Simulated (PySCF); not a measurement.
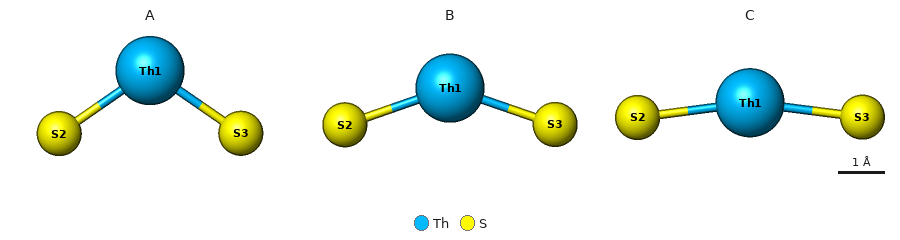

3 geometries from one relaxation of ThS₂, in shuffled order. A ball-and-stick model, seen face on.

The start is a saddle point found before, displaced along its imaginary mode.

The calculation used RKS PBE, Th Stuttgart RSC 1997 with ECP60, S def2-SVP; non-relativistic Hamiltonian with scalar-relativistic core potentials; density fitting (PySCF). Set-up: symmetry kept (C2v).

Question: Put them in the order of the run, from the start to the converged end.

Answer: C, B, A. They are steps 0, 2, 7, at +0.664 eV, +0.320 eV relative to the last. Over 7 geometry steps the energy falls by 0.664 eV. Largest force component: 0.46 eV/Å at the start, 0.0014 eV/Å at the end. Th1 moves most after the best rigid fit: 0.70 Å. By element the largest moves are Th 0.70 Å, S 0.59 Å. Some distances before and after: Th1–S2 2.476 → 2.413 Å. Among the angles between lasting bonds that change: S2–Th1–S3 165.2° → 110.5°.

Run time: the PySCF run behind this (3 atoms in its input) took 77 s of wall time on 2 threads of Intel Xeon Platinum 8259CL (Skylake/Cascade Lake). The host was shared, so the time is rough.
